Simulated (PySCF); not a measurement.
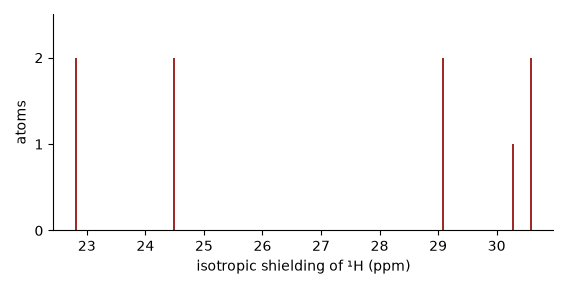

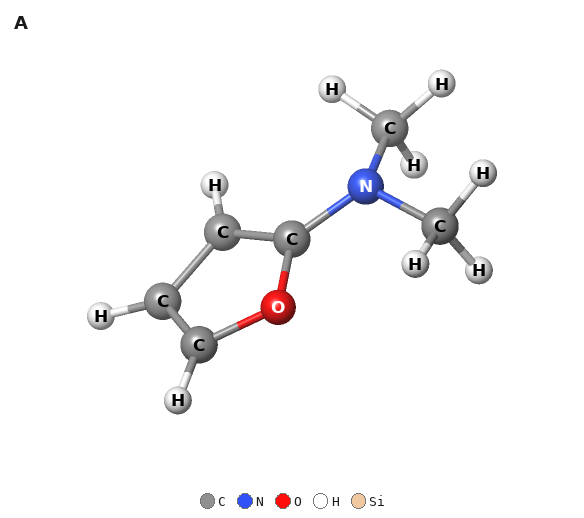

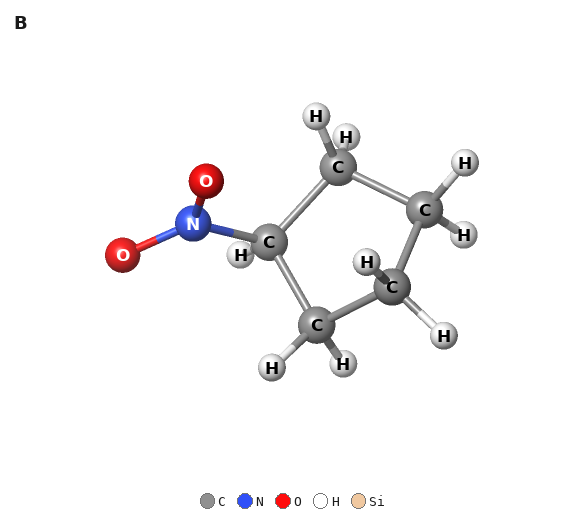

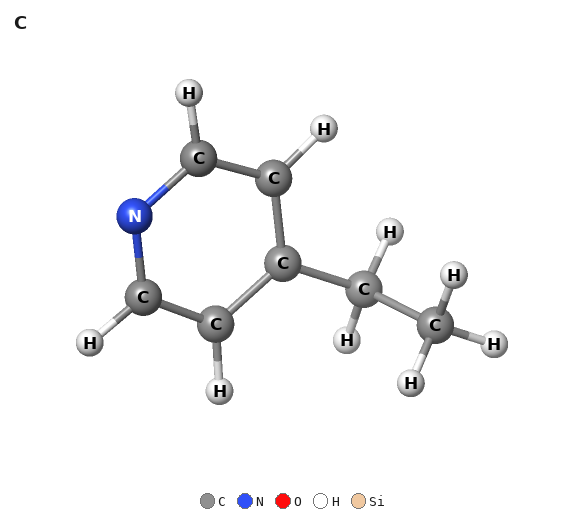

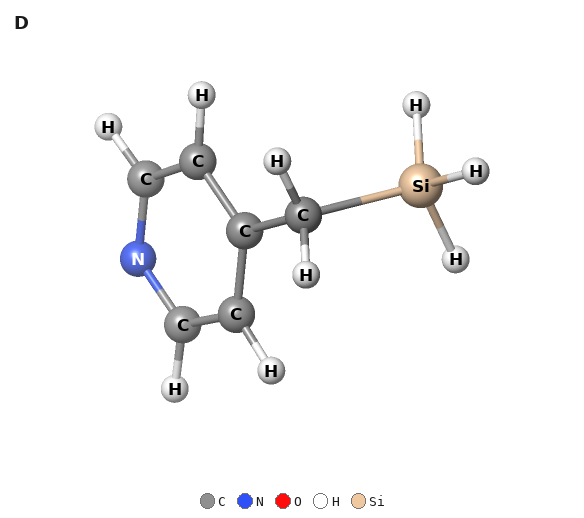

The sticks are computed shieldings of one of the molecules, for one fixed geometry (GFN2-xTB) without averaging over rotations. Low shielding means a high chemical shift. Method: GIAO PBE0/pcSseg-1 NMR shielding, non-relativistic, gas phase (PySCF 2.14.0).

### Which molecule gives this pattern?

C, `CCc1ccncc1`. Its 9 H atoms give lines at 22.81 (2 atoms), 24.48 (2 atoms), 29.08 (2 atoms), 30.28, 30.58 (2 atoms) ppm.

The geometry is semi-empirical. Around Si such bond lengths and angles can be off by a tenth of an ångström or more and by several degrees, and values that hang on the shape move with them.

Run times: 4 timed runs behind this (PBE0/pcSseg-1 NMR shielding; inputs of 17 atoms) needed 25 to 51 s of wall time each, on one thread (processor not recorded).
